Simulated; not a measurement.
# ZrS₂: single-point calculation (part 1 of 2)

- system: ZrS₂ (P-3m1, 3 atoms in the cell)
- method: DFT, HSE06, plane waves, PAW, no spin polarisation (unnamed code)

The structure was built on a prototype by a generator. The geometry comes from this level: r2scan-rvv10. Figures and captions count atoms from 1; the log counts them from 0 in places.

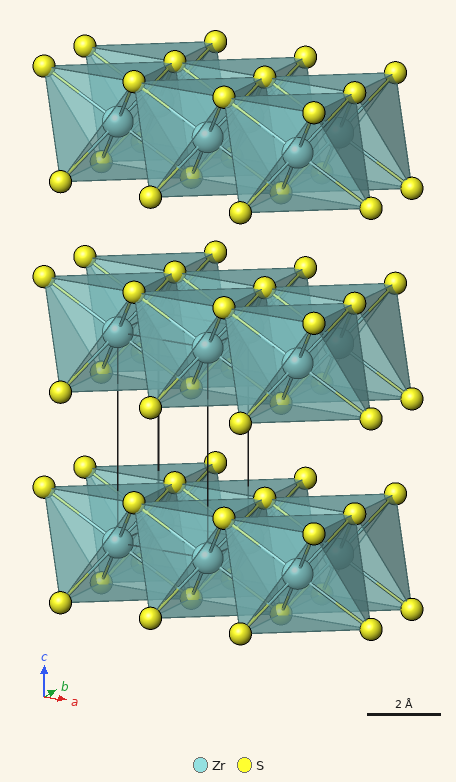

Fig. 1: The structure as given in the input (polyhedral view of the cell of the calculation, repeated 2 × 1 × 2, seen slightly off an axis; polyhedra are completed across the faces of the cell).

Key numbers

| quantity | value |
| --- | --- |
| outcome | converged |
| space group (tolerance 0.01 Å) | P-3m1 (164) |
| electrons treated | 24 |
| free energy | −5996.2740 eV |
| Fermi energy | 6.558 eV |
| gap on the k-point mesh | 1.68 eV |
| pressure | 0.14 GPa |
| largest force (length of the vector) | 0.193 eV/Å |
| hardware | 4 threads of Arm Neoverse V1, 24 GiB of memory available, shared host |
| wall time | 27 s (CPU time 98 s) |
| peak memory | 1 GiB |

Notes

Warnings of the run: the exchange loop's threshold is looser than advised for the stress; the SCF threshold is looser than advised for the printed stress.

Input
```yaml
crystal:
  lattice:
    - [3.6743990828, 0.0, 0.0]
    - [-1.8371995414, 3.1821229494, 0.0]
    - [0.0, 0.0, 5.8568562426]
  atoms:
    - { symbol: Zr, position: [0.0, 0.0, 0.0] }
    - { symbol: S, position: [0.3333333333, 0.6666666667, 0.2462324613] }
    - { symbol: S, position: [0.6666666667, 0.3333333333, 0.7537675387] }
kpoints:
  mp_grid: { grid: [6, 6, 2] }
  band_path:
    path:
      - [0.0, 0.0, 0.0]
      - [0.5, 0.0, 0.0]
      - [0.3333333333, 0.3333333333, 0.0]
      - [0.0, 0.0, 0.5]
      - [0.5, 0.0, 0.5]
      - [0.3333333333, 0.3333333333, 0.5]
      - [-0.088542, 0.041667, 0.0]
      - [0.0, 0.5, 0.5]
    npoints: 1
hamiltonian:
  xc: hse06
scf:
  occupations: { method: fixed }
  n_extra_bands: 4
output:
  forces: true
  stress: true
  eigenvalues: true
  write_density: true
  write_potential: true
  elf: true
  volumetric_format: npy
```

Launched with:
```bash
dft run input.yaml --threads 4 --pin off --max-ram 5529MiB --backend cpu --events-out ev --progress --plain --runs-dir out
```

Output
```
Warning: output.stress: scf.convergence.dr2_threshold = 1e-7 eV (the SCF's general default) is looser than the 3e-10 eV advised for a printed stress (1e-10 eV for each atom of the cell: 3). What an SCF threshold leaves in a stress goes as its square root, and in the free energy as the threshold itself, and one threshold admits the most on a small cell: of the crystals measured, under no hybrid functional and no lock of the moments, on runs that ended without the residual-converged pass, on stresses that held no estimate of that error, the worst erred by over 100 MPa in a component at 1e-7 eV an atom and by under 5 at 1e-10. Set scf.convergence.dr2_threshold to 3e-10 eV or tighter. The threshold is an SCF's pass mark: one that does not reach it within its budget of iterations ends unconverged, or closes short of it on a stop that the run arms, and scf.convergence.dr2_threshold's page says what that costs each kind of run
Warning: output.stress: scf.exx.energy_threshold = 1e-6 eV is looser than the 3e-8 eV advised for a stress under a hybrid functional (1e-8 eV for each atom of the cell: 3). Every SCF of the exchange loop can meet its threshold on dr2 while the loop round them stops early: no threshold on dr2 bounds what that leaves in the stress. Set scf.exx.energy_threshold to 3e-8 eV or tighter. The threshold is the loop's pass mark: a loop that does not reach it within its budget of cycles ends unconverged, and scf.exx.energy_threshold's page has the law
scf.n_extra_bands = 4 over 12 filled bands (N_el = 24.0): the run solves 16 bands
Engine: dft, aarch64-unknown-linux-gnu
Pseudopotentials: kind: paw
Pseudopotential: Zr, paw, valence charge 12, recommended cutoff 420 eV (normal), Zr.paw
Pseudopotential: S, paw, valence charge 6, recommended cutoff 420 eV (normal), S.paw
Functional definition: HSE06
  parameter a = 0.25
  parameter omega = 0.11/bohr
  exchange = pbe_x - a*pbe_x_sr(omega) + a*exact_x_sr(omega)
  correlation = pbe_c
davidson cushion auto → on  (no smearing: the cushion is to keep the highest requested band from converging to the state above it; pin scf.eigensolver.cushion to override)
Crystal: 3 atoms, lattice volume = 68.481 Å³
Basis set: ecut = 420 eV, 1339 PW (Γ), exchange–correlation on 50×50×80 points (8 copies of the dense FFT grid, shifted against one another)
Bands: 16, of which v1, the nominal top of the filled ones, is band 12 counted from 1 (11 counted from 0)
Symmetry: 12 space group operations
Space group: P-3m1 (ITA 164), of the structure as read, at distance tolerance 4.1e-5 Å
k-points: 14 of 72
Non-local potential: Zr, projectors of the file, l = 0: 3, l = 1: 2, l = 2: 2, l = 3: 2
Non-local potential: S, projectors of the file, l = 0: 2, l = 1: 2, l = 2: 2
PAW form: soft (Blöchl's): semilocal exchange-correlation on the pseudo side does not see the compensation charge
PAW frozen core: Zr, regenerated for the run's functional, and the local potential with it (the file was generated under x = pbe(κ = 0.804, μ = 0.2195149727645171), c = pbe(β = 0.06672455060314922))
PAW frozen core: S, regenerated for the run's functional, and the local potential with it (the file was generated under x = pbe(κ = 0.804, μ = 0.2195149727645171), c = pbe(β = 0.06672455060314922))
PAW one-centre angular grid: Zr, 590 points (default); XC on 64 Gauss nodes
PAW one-centre angular grid: S, 110 points (default); XC on 64 Gauss nodes
Initial density: superposition of atomic densities (neutral atoms: chi_scale 0, normalization atom), corrected by the library's trained network
Initial wavefunctions: pseudopotential atomic-orbital guess
Functional: x = pbe(κ = 0.804, μ = 0.2195149727645171), c = pbe(β = 0.06672455060314922), warm-up for x = pbe(κ = 0.804, μ = 0.2195149727645171) + 0.25 (exact − pbe) at short range (hse, ω = 0.20786987370883472 Å⁻¹), c = pbe(β = 0.06672455060314922); HSE06 as pw.x's `hse` composes it (authors' and Libxc's form: `xc: wpbeh`)
SCF iter   1: F=—  HF=-5992.599109 eV  |F-HF|=—  |Δ(HF+E_count)|=         —  Δρ=1.50e-3  dr2=1.68e-3  ethr=1.77e-3  ⟨swp⟩=5.6  Hψ=978  notcnv=0
preconditioner: auto → none  [insulator: Δε(μ)=0.882 eV  Ē_g=7.785 eV  n_scr=22 (ndim 8)  ℏωp=17.9 eV  f_vac=0.015]
SCF iter   2: F=—  HF=-5992.599828 eV  |F-HF|=—  |Δ(HF+E_count)|=   7.19e-4  Δρ=7.00e-4  dr2=5.60e-4  ethr=6.99e-6  ⟨swp⟩=4.9  Hψ=850  notcnv=0  defer=3
SCF iter   3: F=—  HF=-5992.599897 eV  |F-HF|=—  |Δ(HF+E_count)|=   6.82e-5  Δρ=5.16e-4  dr2=2.99e-4  ethr=2.33e-6  ⟨swp⟩=4.0  Hψ=622  notcnv=0
iter 4 solved again at ethr=9.48e-8 eV; its pass at ethr=1.24e-6 eV (dr2=2.27e-5 eV) is discarded
SCF iter   4: F=-5992.599954 eV  HF=-5992.599922 eV  |F-HF|=3.15e-5  |Δ(HF+E_count)|=   2.56e-5  Δρ=2.20e-4  dr2=2.12e-5  ethr=9.48e-8  ⟨swp⟩=3.0  Hψ=1061  notcnv=0
SCF 1 stopped early in 4 iterations: F = -5992.599954 eV  dr2 = 2.12e-5
  greatest PAW one-centre occupation: 0.995 electrons in one spin orbital (limit 2), on the Zr atom at site 0 (counted from 0), in its partial waves of l = 0
Initial density: handed on by an earlier stage of this run
Initial wavefunctions: those handed on with the density
Functional: x = pbe(κ = 0.804, μ = 0.2195149727645171) + 0.25 (exact − pbe) at short range (hse, ω = 0.20786987370883472 Å⁻¹), c = pbe(β = 0.06672455060314922); HSE06 as pw.x's `hse` composes it (authors' and Libxc's form: `xc: wpbeh`)
Exchange kernel: α = 0.2500, screened, ω = 0.2079 Å⁻¹, Wigner–Seitz truncation, v(0) = 1019.8830 eV·Å³, q-mesh 6×6×2, nearest image of the exchange supercell L = 11.71 Å, pair-density grid 15×15×25, without the augmentation charges, whose exchange is taken in its separable form by FFT convolution over the k-point mesh (sized by the pseudopotential files, 24×24×40 at the most), smooth part of the exact exchange by density-matrix convolution
Frozen-core exchange: fock
SCF iter   1: F=—  HF=-5996.302612 eV  |F-HF|=—  |Δ(HF+E_count)|=         —  Δρ=8.67e-3  dr2=1.47e-1  ethr=8.84e-7  ⟨swp⟩=7.4  Hψ=1277  notcnv=0
preconditioner: auto → none  [insulator: Δε(μ)=1.864 eV  Ē_g=9.473 eV  n_scr=22 (ndim 8)  ℏωp=17.9 eV  f_vac=0.016]
SCF iter   2: F=—  HF=-5996.285148 eV  |F-HF|=—  |Δ(HF+E_count)|=   1.75e-2  Δρ=6.50e-3  dr2=1.03e-1  ethr=8.84e-7  ⟨swp⟩=6.9  Hψ=1187  notcnv=0
SCF iter   3: F=—  HF=-5996.263889 eV  |F-HF|=—  |Δ(HF+E_count)|=   2.13e-2  Δρ=1.77e-3  dr2=3.39e-3  ethr=8.84e-7  ⟨swp⟩=5.9  Hψ=1056  notcnv=0  defer=1
SCF iter   4: F=—  HF=-5996.274322 eV  |F-HF|=—  |Δ(HF+E_count)|=   1.04e-2  Δρ=1.26e-3  dr2=1.48e-3  ethr=8.84e-7  ⟨swp⟩=4.0  Hψ=873  notcnv=0
SCF iter   5: F=—  HF=-5996.273907 eV  |F-HF|=—  |Δ(HF+E_count)|=   4.14e-4  Δρ=3.37e-4  dr2=5.75e-5  ethr=8.84e-7  ⟨swp⟩=4.0  Hψ=764  notcnv=0
SCF iter   6: F=—  HF=-5996.274093 eV  |F-HF|=—  |Δ(HF+E_count)|=   1.86e-4  Δρ=1.44e-4  dr2=1.38e-5  ethr=1.52e-7  ⟨swp⟩=3.6  Hψ=702  notcnv=0
SCF iter   7: F=-5996.274089 eV  HF=-5996.274089 eV  |F-HF|=7.05e-8  |Δ(HF+E_count)|=   4.04e-6  Δρ=1.09e-5  dr2=1.03e-6  ethr=5.37e-8  ⟨swp⟩=3.0  Hψ=590  notcnv=0
SCF 2 stopped early in 7 iterations: F = -5996.274089 eV  dr2 = 1.03e-6
  Residual-converged pass: ⟨swp⟩=3.9  Hψ=646  notcnv=0  max |occ|·‖R‖ = 6.3e-6 eV (tolerance 6.7e-6 eV)  dr2=1.03e-6  dr2_onsite=1.70e-9  max |Δocc| = 0.0e0
  greatest PAW one-centre occupation: 0.993 electrons in one spin orbital (limit 2), on the Zr atom at site 0 (counted from 0), in its partial waves of l = 0
hybrid outer 1: dexx = +1.261e-2 eV, tail = 1.01e-5 eV
Exchange kernel: α = 0.2500, screened, ω = 0.2079 Å⁻¹, Wigner–Seitz truncation, v(0) = 1019.8830 eV·Å³, q-mesh 6×6×2, nearest image of the exchange supercell L = 11.71 Å, pair-density grid 15×15×25, without the augmentation charges, whose exchange is taken in its separable form by FFT convolution over the k-point mesh (sized by the pseudopotential files, 24×24×40 at the most), smooth part of the exact exchange by density-matrix convolution
Frozen-core exchange: fock
SCF iter   1: F=—  HF=-5996.273998 eV  |F-HF|=—  |Δ(HF+E_count)|=         —  Δρ=3.24e-5  dr2=5.40e-7  ethr=2.10e-7  ⟨swp⟩=3.1  Hψ=572  notcnv=0
preconditioner: auto → none  [insulator: Δε(μ)=1.680 eV  Ē_g=9.272 eV  n_scr=22 (ndim 8)  ℏωp=17.9 eV  f_vac=0.016]
SCF iter   2: F=—  HF=-5996.273998 eV  |F-HF|=—  |Δ(HF+E_count)|=   9.82e-8  Δρ=1.30e-5  dr2=7.14e-8  ethr=1.90e-9  ⟨swp⟩=4.0  Hψ=734  notcnv=0
SCF iter   3: F=—  HF=-5996.273998 eV  |F-HF|=—  |Δ(HF+E_count)|=   1.76e-7  Δρ=3.63e-6  dr2=8.13e-9  ethr=2.08e-10  ⟨swp⟩=4.4  Hψ=691  notcnv=0
SCF iter   4: F=—  HF=-5996.273998 eV  |F-HF|=—  |Δ(HF+E_count)|=   2.13e-9  Δρ=5.00e-7  dr2=6.88e-10  ethr=2.86e-11  ⟨swp⟩=3.0  Hψ=640  notcnv=0
SCF iter   5: F=-5996.273998 eV  HF=-5996.273998 eV  |F-HF|=4.77e-10  |Δ(HF+E_count)|=   4.73e-9  Δρ=6.58e-7  dr2=5.84e-10  ethr=1.00e-12  ⟨swp⟩=5.7  Hψ=809  notcnv=0
SCF 3 converged in 5 iterations: F = -5996.273998 eV  dr2 = 5.84e-10
  Residual-converged pass: ⟨swp⟩=2.1  Hψ=446  notcnv=0  max |occ|·‖R‖ = 5.4e-7 eV (tolerance 5.4e-7 eV)  dr2=5.84e-10  dr2_onsite=8.06e-12  max |Δocc| = 0.0e0
```

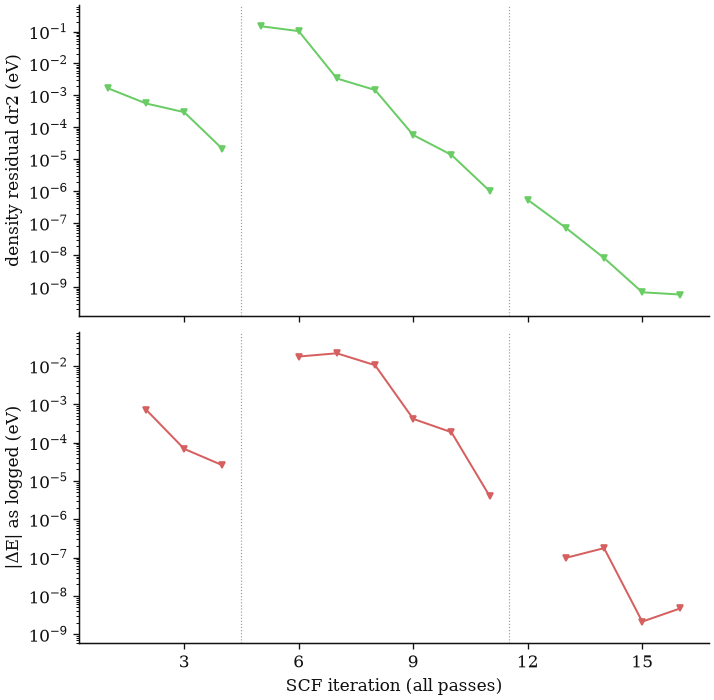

Fig. 2: Convergence of the self-consistent field: density residual dr2 and size of the energy change against the SCF iteration. The run starts with a semilocal functional; after that each stretch between dotted lines is one SCF of the hybrid functional between two exact rebuilds of the exchange operator by the outer loop. Early passes are stopped at a loose threshold. The passes take 4, 7 and 5 iterations.

```
hybrid outer 2: dexx = +2.487e-7 eV, tail = 3.86e-9 eV, Δε = 7.17e-4 eV (about 1.40e-5 eV left of the loop's levels), ΔF = 3.55e-3 eV/Å (tail 2.84e-4)
the search or the solves at the SCF's close seem to have found levels that the self-consistency loop had missed (the run counts 1). By its estimate they hold under 1e-12 electrons; where the run keeps them, the occupations were computed again with them
NSCF: frozen V_eff on 8 k-points
hybrid SCF converged: 2 outer / 12 inner (+4 warm-up), last move |dexx| = 2.49e-7 eV, tail = 3.86e-9 eV
Stability not checked: this state was not tested for a lower state beside it, because the functional holds exact exchange (a hybrid, or Hartree-Fock), whose exchange loop this test does not read (fock_operator; see scf.lower_state_search)
Free energy (F): -5996.273998 eV
Frozen-core exchange: fock
Harris-Foulkes:  -5996.273998 eV  (|F-HF|=4.77e-10)
Internal energy: -5996.273998 eV  (E = F + TS)
E sigma→0 (E₀):  -5996.273998 eV
Fermi energy:    6.557715 eV
--- Per-component energies (eV) ---
  E_band       = -205.908590
  E_kinetic    = 545.357285
  E_local      = -1293.167474  (includes V_loc(G=0)·N_el)
  E_nonlocal   = 132.920856
  E_hartree    = 449.960677
  E_xc         = -286.498978
  E_vxc        = -293.502178  (∫ρ·V_xc dr)
  E_exx        = -54.104823  (= α·E_x^exact, valence–valence)
  E_paw        = -4173.008061  (= ΣΔE_a)
  E_vpaw       = -89.229605  (= ΣTr[D̂ρ^β])
  E_aug_tail   = 0.000026  (compensation charges beyond the density's cutoff)
  E_ewald      = -1317.152711
  E_core_change = -0.580796  (= ΣΔE_core)
  E_smearing   = -0.000000  (= −TS)
  E_closure    = -0.000000  (closes the sum)
  Σ components = -5996.273998   (vs F -5996.273998, Δ=0.00e0)
```
